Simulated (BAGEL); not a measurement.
# BSiH4SO (SMILES [SiH3]O[B]S): UHF/STO-3G (density fitting with qzvpp-jkfit)

Aim: the vertical doublet–quartet gap of BSiH4SO at UHF/STO-3G (density fitting with qzvpp-jkfit), from 2 runs. 

Program for the calculation: BAGEL 1.2.2.

1 further run of the same task is left out (set aside as unsound or not needed).

## 1. The structure to begin with

BSiH4SO has 8 atoms, charge 0, and is taken as a doublet. SMILES: `[SiH3]O[B]S`. Geometry: relaxed at PBE0-D4/def2-TZVP. This is one conformer, not always the lowest.

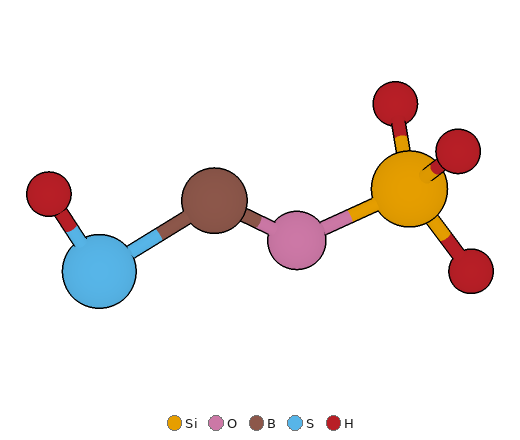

The structure, seen from a chosen angle (silicon amber, oxygen pink, boron brown, sulfur blue, hydrogen red).

## 2. A single-point energy at UHF/STO-3G (density fitting with qzvpp-jkfit)

Input file hf.json:

```json
{ "bagel" : [

{
  "title" : "molecule",
  "basis" : "sto-3g",
  "df_basis" : "qzvpp-jkfit",
  "angstrom" : "true",
  "geometry" : [
    { "atom" : "Si", "xyz" : [   -0.896700,    1.222300,    0.197300 ] },
    { "atom" : "O", "xyz" : [    0.326700,    0.229500,   -0.338300 ] },
    { "atom" : "B", "xyz" : [    0.609900,   -1.041700,   -0.050600 ] },
    { "atom" : "S", "xyz" : [    2.000400,   -1.927800,   -0.762700 ] },
    { "atom" : "H", "xyz" : [   -0.669300,    2.536800,   -0.442200 ] },
    { "atom" : "H", "xyz" : [   -0.830500,    1.341000,    1.673300 ] },
    { "atom" : "H", "xyz" : [   -2.205800,    0.661700,   -0.213900 ] },
    { "atom" : "H", "xyz" : [    1.757600,   -3.079000,   -0.118600 ] }
  ]
},
{
  "title" : "uhf",
  "nopen" : 1
},
{
  "title" : "print",
  "file" : "orbitals.molden",
  "orbitals" : "true"
}

]}
```

Run with:

```
BAGEL_NUM_THREADS=1 BAGEL hf.json > hf.out
```

What it wrote:

```text
* using 1 threads per process

  ===============================================================
  ===============================================================

  *** Geometry ***

  { "atom" : "Si", "xyz" : [     -1.694517,      2.309812,      0.372843 ] },
  { "atom" : "O", "xyz" : [      0.617374,      0.433692,     -0.639294 ] },
  { "atom" : "B", "xyz" : [      1.152544,     -1.968528,     -0.095620 ] },
  { "atom" : "S", "xyz" : [      3.780208,     -3.643014,     -1.441294 ] },
  { "atom" : "H", "xyz" : [     -1.264794,      4.793857,     -0.835637 ] },
  { "atom" : "H", "xyz" : [     -1.569418,      2.534123,      3.162079 ] },
  { "atom" : "H", "xyz" : [     -4.168358,      1.250432,     -0.404212 ] },
  { "atom" : "H", "xyz" : [      3.321383,     -5.818467,     -0.224122 ] },

  Number of auxiliary basis functions:      480

  Since a DF basis is specified, we compute 2- and 3-index integrals:
    o Being stored without compression. Storage requirement is 0.004 GB

  Number of basis functions:       32
  Number of electrons      :       47

    * METHOD: MOLECULE                             0.17

  *** Open-shell HF ***

  === Nuclear Repulsion ===
   178.4876869732

      * DIIS with orbital gradients will be used.

  === UHF iteration (sto-3g) ===
      0       -779.28001865          0.02475091           0.04
      1       -779.34385221          0.00982209           0.04
      2       -779.35408674          0.00473562           0.04
      3       -779.35631590          0.00136685           0.04
      4       -779.35725574          0.00026074           0.04
      5       -779.35733899          0.00009669           0.04
      6       -779.35736297          0.00003241           0.04
      7       -779.35736844          0.00001270           0.04
      8       -779.35736982          0.00000198           0.04
      9       -779.35736993          0.00000104           0.04
     10       -779.35736995          0.00000058           0.04
     11       -779.35736996          0.00000038           0.04
     12       -779.35736996          0.00000011           0.04
     13       -779.35736996          0.00000004           0.04
     14       -779.35736996          0.00000002           0.04
     15       -779.35736996          0.00000000           0.04
    * SCF iteration converged.

    * S^2 (UHF) is 0.7544

    * Permanent dipole moment:
           (    0.736697,    -0.287250,    -0.447514) a.u.

    * METHOD: UHF                                  0.76

    * METHOD: PRINT                                0.00

  ===============================================================
```

It took 1.1 s on 1 thread of Arm Neoverse V1, shared host; peak memory 0.082 GiB.

## 3. The quartet, same level

Input file input.json:

```json
{ "bagel": [

{
  "title": "molecule",
  "basis": "sto-3g",
  "df_basis": "qzvpp-jkfit",
  "angstrom": true,
  "geometry": [
    { "atom": "Si", "xyz": [      -0.896700,       1.222300,       0.197300 ] },
    { "atom": "O", "xyz": [       0.326700,       0.229500,      -0.338300 ] },
    { "atom": "B", "xyz": [       0.609900,      -1.041700,      -0.050600 ] },
    { "atom": "S", "xyz": [       2.000400,      -1.927800,      -0.762700 ] },
    { "atom": "H", "xyz": [      -0.669300,       2.536800,      -0.442200 ] },
    { "atom": "H", "xyz": [      -0.830500,       1.341000,       1.673300 ] },
    { "atom": "H", "xyz": [      -2.205800,       0.661700,      -0.213900 ] },
    { "atom": "H", "xyz": [       1.757600,      -3.079000,      -0.118600 ] }
  ]
},

{ "title": "uhf", "nopen": 3 },

{ "title": "print", "file": "orbitals.molden", "orbitals": true }

]}
```

Run with:

```
BAGEL_NUM_THREADS=1 BAGEL input.json > input.out
```

What it wrote:

```text
* using 1 threads per process

  ===============================================================
  ===============================================================

  *** Geometry ***

  { "atom" : "Si", "xyz" : [     -1.694517,      2.309812,      0.372843 ] },
  { "atom" : "O", "xyz" : [      0.617374,      0.433692,     -0.639294 ] },
  { "atom" : "B", "xyz" : [      1.152544,     -1.968528,     -0.095620 ] },
  { "atom" : "S", "xyz" : [      3.780208,     -3.643014,     -1.441294 ] },
  { "atom" : "H", "xyz" : [     -1.264794,      4.793857,     -0.835637 ] },
  { "atom" : "H", "xyz" : [     -1.569418,      2.534123,      3.162079 ] },
  { "atom" : "H", "xyz" : [     -4.168358,      1.250432,     -0.404212 ] },
  { "atom" : "H", "xyz" : [      3.321383,     -5.818467,     -0.224122 ] },

  Number of auxiliary basis functions:      480

  Since a DF basis is specified, we compute 2- and 3-index integrals:
    o Being stored without compression. Storage requirement is 0.004 GB

  Number of basis functions:       32
  Number of electrons      :       47

    * METHOD: MOLECULE                             0.17

  *** Open-shell HF ***

  === Nuclear Repulsion ===
   178.4876869732

      * DIIS with orbital gradients will be used.

  === UHF iteration (sto-3g) ===
      0       -779.01628214          0.02664170           0.04
      1       -779.11461420          0.00949384           0.04
      2       -779.12768025          0.00449023           0.04
      3       -779.13016801          0.00155327           0.04
      4       -779.13126367          0.00043681           0.04
      5       -779.13140054          0.00020760           0.04
      6       -779.13143131          0.00004005           0.04
      7       -779.13143264          0.00000827           0.04
      8       -779.13143278          0.00000369           0.04
      9       -779.13143283          0.00000102           0.04
     10       -779.13143283          0.00000031           0.04
     11       -779.13143283          0.00000011           0.04
     12       -779.13143283          0.00000007           0.04
     13       -779.13143283          0.00000003           0.04
     14       -779.13143283          0.00000002           0.04
     15       -779.13143283          0.00000001           0.04
     16       -779.13143283          0.00000001           0.04
    * SCF iteration converged.

    * S^2 (UHF) is 3.7556

    * Permanent dipole moment:
           (   -0.917041,     1.197816,     0.226617) a.u.

    * METHOD: UHF                                  0.81

    * METHOD: PRINT                                0.00

  ===============================================================
```

Wall time 1.1 s (1 thread of Arm Neoverse V1, shared host); peak memory 0.082 GiB.

## 4. Summary of results

At UHF/STO-3G (density fitting with qzvpp-jkfit):

| quantity | value |
| --- | --- |
| doublet: total energy | -779.35737 Eh |
| doublet: dipole moment | 2.31 D |
| doublet: ⟨S²⟩ | 0.754 |
| quartet: total energy | -779.13143 Eh |
| quartet: dipole moment | 3.88 D |
| quartet: ⟨S²⟩ | 3.756 |
| vertical energy of the quartet above the doublet | 6.148 eV |

What this shows: At this shape the quartet lies 6.15 eV (593 kJ/mol) above the doublet. In a minimal basis such a difference can be off by several eV, whatever the method.
